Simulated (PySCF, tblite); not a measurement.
# C₃H₁₀AsBO: geometry, infrared bands and NMR shifts

What infrared bands and NMR shifts should C₃H₁₀AsBO (`C=CCO[BH2-][AsH3+]`) show?

The runs use tblite 0.8.0 and PySCF 2.14.0, with density-fitted response routines of our own; the level of theory stands in each step. All values are computed, except where a source is named. Atoms count from 0, in the outputs and in this text.

## Step 1: The molecule as given

16 atoms, charge 0, multiplicity 1; geometry from: force field or distance geometry start.

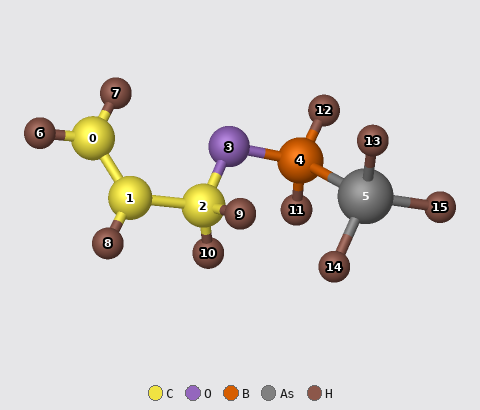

The starting geometry (carbon yellow, oxygen purple, boron orange, arsenic grey, hydrogen brown), atoms numbered; sticks join atoms by distance.

## Step 2: Optimising the geometry with GFN2-xTB

The job: settings as JSON, then the geometry in Å.

```
{"job": {"kind": "relax", "xc": "GFN2-xTB", "basis": "xTB"}, "charge": 0, "multiplicity": 1}
C      2.769200     0.210700     0.988100
C      1.997000     0.668900    -0.002700
C      0.620700     0.150100    -0.250500
O      0.216900    -0.820600     0.627200
B     -1.130300    -1.236500     0.288600
As    -2.443800     0.342100     0.187700
H      3.766300     0.596600     1.161400
H      2.399300    -0.549900     1.653200
H      2.355800     1.440500    -0.675900
H     -0.111100     1.007200    -0.079300
H      0.494900    -0.163200    -1.297600
H     -1.089500    -1.660400    -0.843800
H     -1.508000    -2.090600     1.022400
H     -2.554100     1.083200     1.560000
H     -1.945800     1.316500    -0.923100
H     -3.845100    -0.285700    -0.159600
```

Launch:

```console
> OMP_NUM_THREADS=1 python probes_run.py task.json out
```

This one command runs all jobs of the session in turn.

The log of the run:

```text
step      E/eV     max force
  0    -520.14460    1.522
  1    -520.29759    1.449
  2    -520.71763    1.591
  3    -520.94966    1.370
  4    -521.05419    0.690
  5    -521.09358    0.523
  6    -521.14303    0.647
  7    -521.22045    0.919
  8    -521.31095    1.024
  9    -521.40237    0.943
 10    -521.49290    0.939
 11    -521.57667    0.829
 12    -521.65028    0.775
 13    -521.71129    0.664
 14    -521.74403    0.398
 15    -521.76103    0.326
 16    -521.77435    0.235
 17    -521.78593    0.321
 18    -521.79672    0.271
 19    -521.80541    0.246
 20    -521.81214    0.258
 21    -521.81836    0.236
 22    -521.82471    0.241
 23    -521.82928    0.138
 24    -521.83207    0.140
 25    -521.83421    0.110
 26    -521.83660    0.151
 27    -521.83942    0.153
 28    -521.84145    0.126
 29    -521.84225    0.061
 30    -521.84254    0.039
 31    -521.84278    0.043
 32    -521.84306    0.046
 33    -521.84336    0.045
 34    -521.84367    0.052
 35    -521.84405    0.067
 36    -521.84449    0.059
 37    -521.84492    0.049
 38    -521.84529    0.044
 39    -521.84563    0.065
 40    -521.84602    0.080
 41    -521.84652    0.072
 42    -521.84711    0.063
 43    -521.84782    0.079
 44    -521.84872    0.093
 45    -521.85001    0.121
 46    -521.85192    0.131
 47    -521.85436    0.125
 48    -521.85688    0.136
 49    -521.85897    0.225
 50    -521.86177    0.266
 51    -521.86608    0.210
 52    -521.87215    0.201
 53    -521.87619    0.245
 54    -521.88015    0.189
 55    -521.87943    0.527
 56    -521.88504    0.137
 57    -521.88710    0.122
 58    -521.89270    0.219
 59    -521.89543    0.219
 60    -521.90061    0.166
 61    -521.90709    0.476
 62    -521.91378    0.311
 63    -521.91982    0.265
 64    -521.92754    0.536
 65    -521.93088    0.350
 66    -521.93716    0.184
 67    -521.94170    0.301
 68    -521.94558    0.230
 69    -521.95015    0.174
 70    -521.95179    0.100
 71    -521.95341    0.113
 72    -521.95553    0.118
 73    -521.95802    0.081
 74    -521.95918    0.067
 75    -521.96010    0.064
 76    -521.96102    0.087
 77    -521.96202    0.099
 78    -521.96297    0.062
 79    -521.96356    0.068
 80    -521.96379    0.072
 81    -521.96443    0.078
 82    -521.96490    0.055
 83    -521.96585    0.048
 84    -521.96654    0.070
 85    -521.96788    0.101
 86    -521.96946    0.127
 87    -521.97187    0.129
 88    -521.97478    0.123
 89    -521.97839    0.150
 90    -521.98237    0.155
 91    -521.98590    0.128
 92    -521.98851    0.107
 93    -521.99042    0.090
 94    -521.99197    0.100
 95    -521.99318    0.087
 96    -521.99337    0.156
 97    -521.99459    0.083
 98    -521.99502    0.061
 99    -521.99556    0.052
100    -521.99600    0.057
101    -521.99693    0.078
102    -521.99828    0.095
103    -522.00003    0.091
104    -522.00143    0.073
105    -522.00228    0.072
106    -522.00283    0.059
107    -522.00339    0.054
108    -522.00402    0.049
109    -522.00455    0.039
110    -522.00484    0.037
111    -522.00504    0.036
112    -522.00533    0.040
113    -522.00571    0.059
114    -522.00630    0.075
115    -522.00717    0.098
116    -522.00851    0.116
117    -522.01040    0.112
118    -522.01267    0.132
119    -522.01515    0.145
120    -522.01764    0.118
121    -522.02048    0.142
122    -522.02207    0.205
123    -522.02633    0.192
124    -522.03224    0.197
125    -522.04062    0.336
126    -522.05067    0.192
127    -522.05571    0.365
128    -522.06260    0.160
129    -522.06612    0.324
130    -522.07145    0.164
131    -522.07666    0.126
132    -522.08107    0.179
133    -522.08358    0.247
134    -522.08786    0.143
135    -522.09048    0.112
136    -522.09347    0.077
137    -522.09553    0.100
138    -522.09909    0.130
139    -522.10212    0.132
140    -522.10531    0.146
141    -522.10886    0.119
142    -522.11162    0.208
143    -522.11405    0.103
144    -522.11545    0.107
145    -522.11693    0.084
146    -522.11770    0.062
147    -522.11838    0.041
148    -522.11861    0.034
149    -522.11883    0.035
150    -522.11925    0.041
151    -522.11957    0.036
152    -522.11982    0.029
153    -522.12001    0.029
154    -522.12014    0.037
155    -522.12026    0.034
156    -522.12038    0.025
157    -522.12048    0.019
158    -522.12056    0.023
159    -522.12067    0.031
160    -522.12084    0.037
161    -522.12110    0.041
162    -522.12144    0.041
163    -522.12179    0.038
164    -522.12214    0.047
165    -522.12260    0.053
166    -522.12330    0.061
167    -522.12424    0.055
168    -522.12497    0.042
169    -522.12531    0.038
170    -522.12553    0.033
171    -522.12569    0.034
172    -522.12579    0.034
173    -522.12587    0.020
174    -522.12594    0.019
175    -522.12600    0.016
176    -522.12606    0.014
177    -522.12612    0.016
178    -522.12617    0.017
179    -522.12625    0.018
180    -522.12639    0.028
181    -522.12661    0.036
182    -522.12697    0.058
183    -522.12753    0.072
184    -522.12838    0.104
185    -522.12976    0.100
186    -522.13168    0.250
187    -522.13557    0.188
188    -522.13837    0.217
189    -522.13485    0.563
190    -522.14153    0.220
191    -522.14242    0.062
192    -522.14357    0.081
193    -522.14424    0.375
194    -522.14634    0.067
195    -522.14735    0.061
196    -522.14833    0.156
197    -522.14917    0.093
198    -522.15015    0.068
199    -522.15023    0.092
200    -522.15049    0.052
201    -522.15052    0.056
202    -522.15068    0.018
203    -522.15078    0.023
204    -522.15084    0.033
205    -522.15089    0.018
206    -522.15094    0.016
207    -522.15099    0.024
208    -522.15105    0.024
209    -522.15113    0.019
210    -522.15125    0.028
211    -522.15140    0.049
212    -522.15161    0.049
213    -522.15182    0.035
214    -522.15210    0.036
215    -522.15245    0.043
216    -522.15291    0.070
217    -522.15348    0.072
218    -522.15417    0.078
219    -522.15488    0.049
220    -522.15535    0.089
221    -522.15572    0.053
222    -522.15598    0.035
223    -522.15615    0.031
224    -522.15627    0.030
225    -522.15641    0.025
226    -522.15647    0.018
227    -522.15651    0.016
228    -522.15654    0.009
```

Step by step: (not every step is listed)

```
step  energy from step 0 (eV)  largest force (eV/Å)
   0                   0.0000                1.5221
   1                  -0.1530                1.4493
   2                  -0.5730                1.5912
   3                  -0.8051                1.3697
   4                  -0.9096                0.6901
   5                  -0.9490                0.5229
   6                  -0.9984                0.6470
   7                  -1.0759                0.9194
   8                  -1.1664                1.0236
  29                  -1.6977                0.0612
  50                  -1.7172                0.2664
  71                  -1.8088                0.1129
  92                  -1.8439                0.1069
 113                  -1.8611                0.0590
 134                  -1.9433                0.1426
 155                  -1.9757                0.0343
 176                  -1.9815                0.0139
 197                  -2.0046                0.0928
 218                  -2.0096                0.0784
 223                  -2.0116                0.0311
 224                  -2.0117                0.0300
 225                  -2.0118                0.0246
 226                  -2.0119                0.0175
 227                  -2.0119                0.0158
 228                  -2.0119                0.0092
```

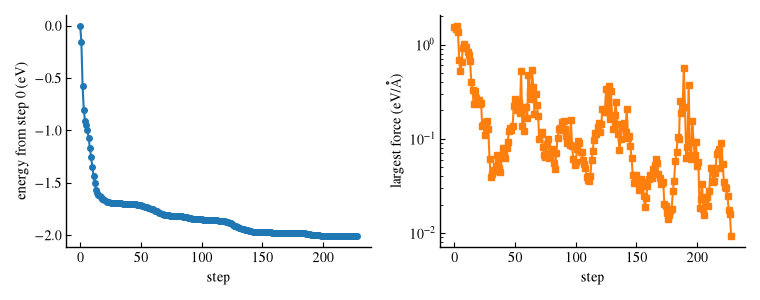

Energy and largest force along the relaxation.

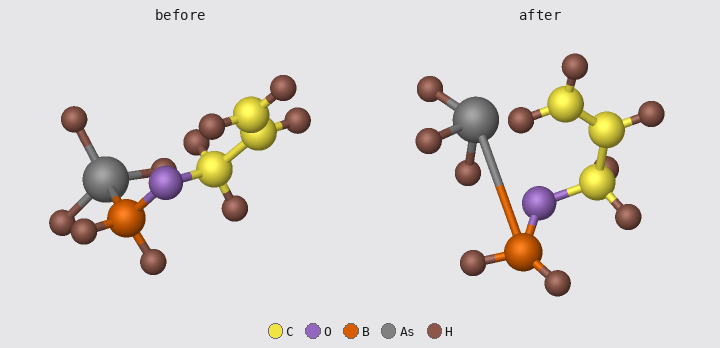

The geometry before (left) and after (right).

Distances of close pairs at the start and the end, largest changes first:

```
   bond  before (Å)  after (Å)  change (Å)
 B4–As5       2.056      3.826      +1.770
  O3–B4       1.450      1.321      -0.129
As5–H15       1.574      1.488      -0.086
As5–H14       1.559      1.491      -0.068
As5–H13       1.564      1.510      -0.053
  C2–H9       1.140      1.101      -0.039
  C2–O3       1.370      1.408      +0.039
 B4–H11       1.210      1.181      -0.029
```

The next job starts from the end point, and lists it.

## Step 3: Infrared spectrum with GFN2-xTB

The job: settings as JSON, then the geometry in Å.

```
{"job": {"kind": "ir", "xc": "GFN2-xTB", "basis": "xTB"}, "charge": 0, "multiplicity": 1}
C      1.643240     0.389621     1.411328
C      1.746986     0.608044     0.114593
C      0.768566     0.129994    -0.918439
O     -0.273362    -0.636391    -0.361787
B     -0.385778    -1.946212    -0.496090
As    -1.890900     1.281128     0.903045
H      2.376487     0.758849     2.106935
H      0.821722    -0.176757     1.821588
H      2.573749     1.170911    -0.298232
H      0.307969     1.008051    -1.396081
H      1.300782    -0.445166    -1.688804
H      0.379706    -2.578510    -1.134791
H     -1.299032    -2.437704     0.047948
H     -3.047703     2.009832     1.544623
H     -2.826360     0.779311    -0.144216
H     -2.203671     0.093946     1.744453
```

The log of the run:

```text
mode    cm-1     km/mol
  1      51.7      0.48
  2      54.4      0.42
  3      60.5      0.33
  4      85.4      1.10
  5     114.9      8.81
  6     131.7      0.04
  7     213.6      0.38
  8     230.3      0.94
  9     256.4      1.41
 10     399.6      9.53
 11     440.6      0.34
 12     551.3      1.93
 13     601.1      1.83
 14     887.1     64.67
 15     890.3     19.56
 16     893.7     39.85
 17     951.4     10.04
 18     968.3     34.73
 19    1003.3     12.46
 20    1007.5    212.45
 21    1020.6     54.59
 22    1033.1    118.20
 23    1042.8     93.10
 24    1088.3     31.25
 25    1175.9      7.77
 26    1213.6     11.58
 27    1275.5      1.24
 28    1317.1     18.05
 29    1359.0    218.08
 30    1393.5      0.44
 31    1434.4      6.41
 32    1714.6      8.76
 33    1882.1    836.68
 34    1993.5    722.06
 35    2016.1    513.56
 36    2539.2    178.29
 37    2637.7    138.66
 38    2859.2     34.34
 39    2885.7     37.73
 40    3059.1     25.11
 41    3087.6     21.44
 42    3130.9     33.70
```

Which atoms move in the most intense modes:

```
cm⁻¹  km/mol                         atoms
1008   212.4  H15 34 %, H14 33 %, H13 17 %
1033   118.2  H15 37 %, H14 33 %, H13 29 %
1359   218.1              B4 44 %, O3 37 %
1882   836.7                      H13 98 %
1994   722.1                      H14 92 %
2016   513.6                      H15 92 %
2539   178.3                      H11 92 %
2638   138.7                      H12 90 %
```

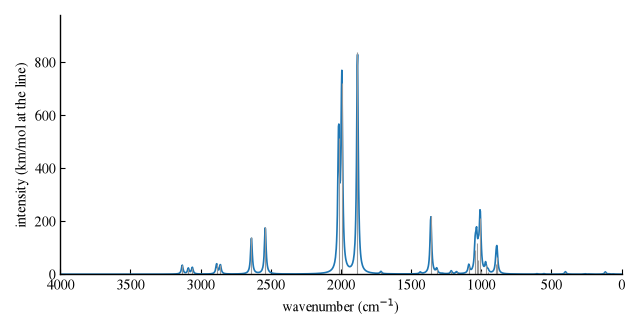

The infrared spectrum from these modes, unscaled. Lines are broadened to a width of 14 cm⁻¹ (Lorentzian).

The optimised geometry no longer has the bonds of the starting formula, so what follows describes that rearranged structure.

## Step 4: NMR shieldings: PBE0/pcSseg-1

Settings changed since step 3:

```diff
@@ -1,2 +1,2 @@
-{"job": {"kind": "ir", "xc": "GFN2-xTB", "basis": "xTB"}, "charge": 0, "multiplicity": 1}
+{"job": {"kind": "nmr", "xc": "PBE0", "basis": "pcSseg-1"}, "charge": 0, "multiplicity": 1}
 C      1.643240     0.389621     1.411328
```

Level: GIAO PBE0/pcSseg-1 NMR shielding, non-relativistic, gas phase.

The log of the run:

```text
coarse grid: 57952 points
cycle   1  E = -2455.3759927931  dE = -3.942e-01  |g| = 8.673e-01  |ddm| = 3.357e+00
cycle   2  E = -2455.2910260539  dE =  8.497e-02  |g| = 9.934e-01  |ddm| = 1.102e+00
cycle   3  E = -2455.4410636732  dE = -1.500e-01  |g| = 2.671e-01  |ddm| = 8.502e-01
cycle   4  E = -2455.4530676040  dE = -1.200e-02  |g| = 5.031e-02  |ddm| = 1.731e-01
cycle   5  E = -2455.4533836719  dE = -3.161e-04  |g| = 8.919e-03  |ddm| = 4.283e-02
cycle   6  E = -2455.4534015247  dE = -1.785e-05  |g| = 1.646e-03  |ddm| = 1.165e-02
cycle   7  E = -2455.4534021599  dE = -6.352e-07  |g| = 7.223e-04  |ddm| = 2.109e-03
final grid: 122840 points
cycle   8  E = -2455.4534314151  dE =  1.675e-07  |g| = 1.160e-03  |ddm| = 1.862e-03
cycle   9  E = -2455.4534307650  dE =  6.501e-07  |g| = 1.968e-03  |ddm| = 2.263e-03
cycle  10  E = -2455.4534317542  dE = -9.891e-07  |g| = 8.860e-05  |ddm| = 1.457e-03
cycle  11  E = -2455.4534317559  dE = -1.740e-09  |g| = 7.385e-06  |ddm| = 6.729e-05
cycle  12  E = -2455.4534317559  dE = -5.457e-12  |g| = 4.225e-06  |ddm| = 9.017e-06
converged SCF energy = -2455.4534317559

GIAO shielding tensors (ppm)
atom      isotropic    diamagn.    paramagn.     s11        s22        s33       span
  0 C       64.357     255.110    -190.753    -50.766     65.130    178.706    229.472
  1 C       43.328     257.613    -214.285    -73.754     53.324    150.415    224.168
  2 C      108.110     243.398    -135.288     80.606     93.049    150.674     70.068
  3 O      107.459     399.875    -292.417   -124.098    111.263    335.210    459.308
  4 B       54.510     197.470    -142.960     21.006     42.997     99.527     78.522
  5 As    1962.533    2876.082    -913.549   1864.521   1990.881   2032.198    167.677
  6 H       25.997      28.468      -2.471     23.508     25.715     28.768      5.261
  7 H       25.968      32.943      -6.975     22.048     25.977     29.880      7.832
  8 H       25.570      29.619      -4.049     24.257     25.489     26.965      2.708
  9 H       26.398      29.542      -3.143     23.082     26.111     30.002      6.920
 10 H       26.950      29.574      -2.624     23.179     26.534     31.135      7.956
 11 H       26.594      31.177      -4.584     25.249     26.210     28.322      3.073
 12 H       26.703      32.195      -5.491     25.377     25.719     29.014      3.636
 13 H       29.709      28.452       1.257     22.279     23.260     43.587     21.308
 14 H       29.633      30.114      -0.481     22.396     25.111     41.392     18.996
 15 H       29.650      30.500      -0.850     22.326     25.211     41.412     19.086
```

Wall time 40 s (1 thread of Intel Xeon at 2.70GHz, shared host); peak memory 0.84 GiB.

The references, computed at this level on geometries of the same kind, shield at (ppm): ¹H TMS 31.72, ¹³C TMS 186.9, ¹⁷O H2O 336.1, ¹¹B BF3·OEt2 100.1, ⁷⁵As AsH3 1989. Their shielding less the atom's gives the shift. The references are single molecules in the gas phase, so shifts against H2O, NH3, PH3, H3PO4 or CFCl3 are not on the usual liquid scales and can be off by tens of ppm. Shifts against hydride references such as AlH4− lie on their own scale. Each atom is listed at this fixed geometry, with no averaging over motion; a spectrum would average atoms that exchange fast.

```
atoms  σ (ppm)  δ (ppm)
   C1     43.3    143.6
   C0     64.4    122.6
   C2    108.1     78.8
   H8    25.57     6.15
   H7    25.97     5.75
   H6    26.00     5.72
   H9    26.40     5.32
  H11    26.59     5.12
  H12    26.70     5.01
  H10    26.95     4.77
  H14    29.63     2.08
  H15    29.65     2.07
  H13    29.71     2.01
   O3    107.5    228.6
   B4     54.5     45.6
  As5     1963       26
```

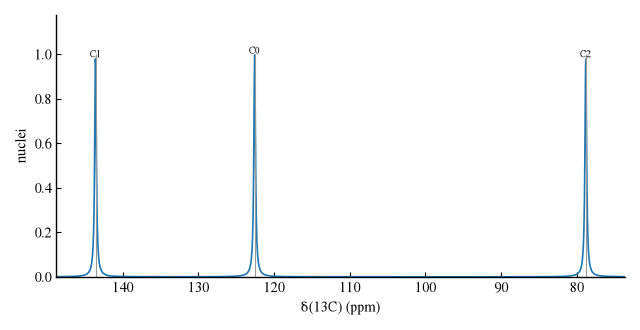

¹³C lines at the computed shifts, without couplings. Lines are broadened to a width of 0.26 ppm (Lorentzian).

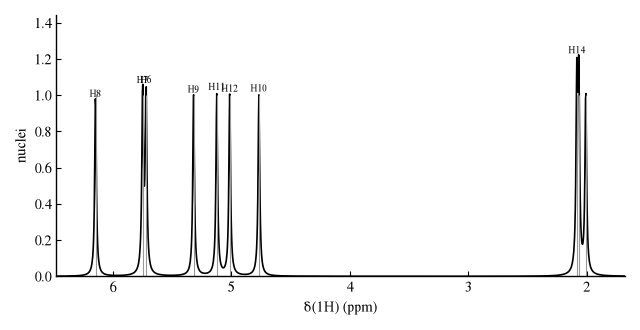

¹H lines at the computed shifts, without couplings. Lines are broadened to a width of 0.02 ppm (Lorentzian).

Charges from the same density, by scheme (e):

```
atoms  Mulliken    IAO  Hirshfeld  ESP fit
   C0     -0.14  -0.31      -0.11    -0.48
   C1     -0.29  -0.15      -0.05    -0.13
   C2      0.14  -0.05       0.02    -0.10
   O3     -0.50  -0.34      -0.11    -0.11
   B4      0.26   0.13       0.16     0.32
  As5     -0.14   0.08       0.09    -0.08
```

Hirshfeld charges:

C0 -0.11; C1 -0.05; C2 0.02; O3 -0.11; B4 0.16; As5 0.09; H6 0.05; H7 0.04; H8 0.05; H9 0.05; H10 0.05; H11 -0.06; H12 -0.06; H13 -0.05; H14 -0.03; H15 -0.03

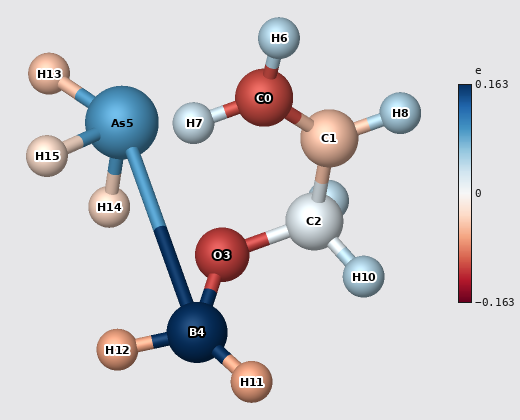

Hirshfeld charges, as colours on the atoms.

Mayer bond orders: C0–C1 2.00, C1–C2 1.03, C2–O3 0.85, O3–B4 1.25, B4–As5 0.00.

## Step 5: Outcome

| quantity | value |
| --- | --- |
| strongest single infrared mode (GFN2-xTB) | 1882 cm⁻¹, 837 km/mol |
| zero-point energy (GFN2-xTB) | 72.8 kcal/mol |
| ¹³C shifts against TMS (PBE0/pcSseg-1) | 143.6, 122.6, 78.8 ppm |
| ¹H shifts against TMS (PBE0/pcSseg-1) | 6.15, 5.75, 5.72, 5.32, 5.12, 5.01, 4.77, 2.08, 2.07, 2.01 ppm |
| ¹⁷O shifts against H2O (PBE0/pcSseg-1) | 228.6 ppm |
| ¹¹B shifts against BF3·OEt2 (PBE0/pcSseg-1) | 45.6 ppm |
| ⁷⁵As shifts against AsH3 (PBE0/pcSseg-1) | 26 ppm |

What this shows: Over 228 steps the energy fell by 2.012 eV; of the close pairs, B4–As5 changed most, 2.056 to 3.826 Å. No mode is imaginary among the 42: a minimum at this level. The strongest single mode, at 1882 cm⁻¹, moves mainly H13. Unscaled tight-binding wavenumbers are off by several per cent, some by more. Its intensities can rank the bands wrongly. The structure rearranged or came apart on optimisation; the results belong to the end geometry, not to the formula as drawn. Shifts at one fixed geometry are not the observed spectrum, which averages over the motion. At PBE0/pcSseg-1: The largest span, 459 ppm, is at O3, where the paramagnetic term is -292 ppm. Spin-orbit coupling is left out, which matters for shieldings and couplings at and beside the heavy atoms.
